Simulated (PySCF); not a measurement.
# CH6BO2P (SMILES COB(O)P) at M06-2X/6-31G(d,p) (spherical functions)

What is the vertical ionisation energy of CH6BO2P at M06-2X/6-31G** (spherical functions)? The job is set up through a Python script.

The results are computed with PySCF 2.14.0.

## Step 1: The molecule

CH6BO2P has 11 atoms, charge 0, and is taken as a singlet. As SMILES, `COB(O)P`. The coordinates come from a GFN2-xTB relaxation. This is one conformer, not always the lowest.

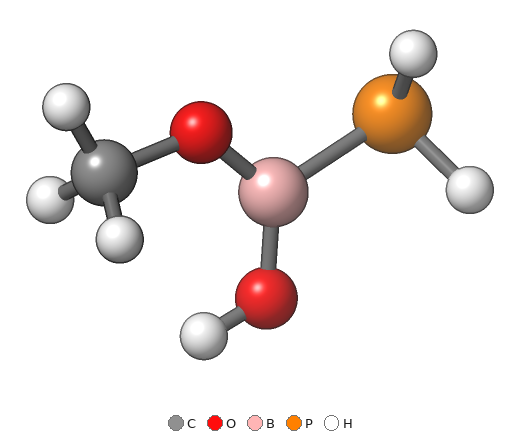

Viewed from a chosen angle; carbon grey, oxygen red, boron pink, phosphorus orange, hydrogen white.

## Step 2: The energy at M06-2X/6-31G(d,p) (spherical functions)

Input file job.py:

```python
from pyscf import gto, dft

system = gto.M(
    atom=[
    ('C', (-0.806980, 0.329010, 1.553040)),
    ('O', (0.312560, 0.080510, 0.727360)),
    ('B', (0.280440, 0.064740, -0.622220)),
    ('O', (-0.801110, 0.266920, -1.399910)),
    ('P', (1.976610, -0.165150, -1.482720)),
    ('H', (-0.478860, 0.208340, 2.584710)),
    ('H', (-1.175760, 1.348610, 1.408990)),
    ('H', (-1.613530, -0.380800, 1.346400)),
    ('H', (-1.637280, 0.455120, -0.969370)),
    ('H', (1.530370, -1.014380, -2.474600)),
    ('H', (2.413540, -1.192930, -0.671680)),
],
    basis='6-31g**',
    max_memory=1860,
    verbose=3,
)

mf = dft.RKS(system, xc='m06-2x')
mf.grids.level = 4
mf.conv_tol = 1e-10
mf.kernel()
if not mf.converged:
    mf = mf.newton().run(mf.mo_coeff, mf.mo_occ)

energy = mf.e_tot
print('E(%s) = %.9f' % ('M06-2X', energy))
```

Launch:

```bash
$ OMP_NUM_THREADS=1 python job.py
```

Output:

```text
converged SCF energy = -558.31671646926
E(M06-2X) = -558.316716469
```

Wall time 53 s (1 thread of Arm Neoverse V1, shared host); peak memory 0.6 GiB.

## Step 3: The doublet cation, same level

Input file input.py:

```python
from pyscf import gto, dft

mol = gto.Mole()
mol.atom = '''
C       -0.806980       0.329010       1.553040
O        0.312560       0.080510       0.727360
B        0.280440       0.064740      -0.622220
O       -0.801110       0.266920      -1.399910
P        1.976610      -0.165150      -1.482720
H       -0.478860       0.208340       2.584710
H       -1.175760       1.348610       1.408990
H       -1.613530      -0.380800       1.346400
H       -1.637280       0.455120      -0.969370
H        1.530370      -1.014380      -2.474600
H        2.413540      -1.192930      -0.671680
'''
mol.basis = '6-31g**'
mol.max_memory = 1860
mol.charge = 1
mol.verbose = 3
mol.spin = 1
mol.build()

mf = dft.UKS(mol, xc='m06-2x')
mf.conv_tol = 1e-10
mf.grids.level = 4
mf.kernel()
if not mf.converged:
    mf = mf.newton().run(mf.mo_coeff, mf.mo_occ)

e_tot = mf.e_tot
print('E(%s) = %.9f' % ('M06-2X', e_tot))
```

Launch:

```bash
$ OMP_NUM_THREADS=1 python input.py
```

Output:

```text
WARN: HOMO -0.300992863178018 >= LUMO -0.300992863178017

converged SCF energy = -557.977273319859  <S^2> = 0.75360263  2S+1 = 2.0035994
E(M06-2X) = -557.977273320
```

It took 2.2 min on 1 thread of Arm Neoverse V1, shared host; peak memory 0.62 GiB.

## Step 4: Results

Level: M06-2X/6-31G** (spherical functions).

| quantity | value |
| --- | --- |
| singlet CH6BO2P: total energy | -558.31672 Eh |
| singlet CH6BO2P: dipole moment | 4.04 D |
| singlet CH6BO2P: HOMO energy | -7.89 eV |
| singlet CH6BO2P: LUMO energy | 2.16 eV |
| singlet CH6BO2P: HOMO–LUMO gap | 10.05 eV |
| doublet cation: total energy | -557.97727 Eh |
| doublet cation: HOMO energy (highest over α and β) | -14.99 eV |
| doublet cation: LUMO energy (lowest over α and β) | -10.39 eV |
| doublet cation: ⟨S²⟩ | 0.754 |
| vertical ionisation energy (to the doublet cation) | 9.237 eV |

**Reading.** Removing an electron at fixed nuclei costs 9.24 eV (213 kcal/mol). The negative HOMO energy of the first species, 7.89 eV, lies 1.35 eV below that difference. Mulliken charges (singlet CH6BO2P) run from -0.51 on O4 to +0.44 on B3.
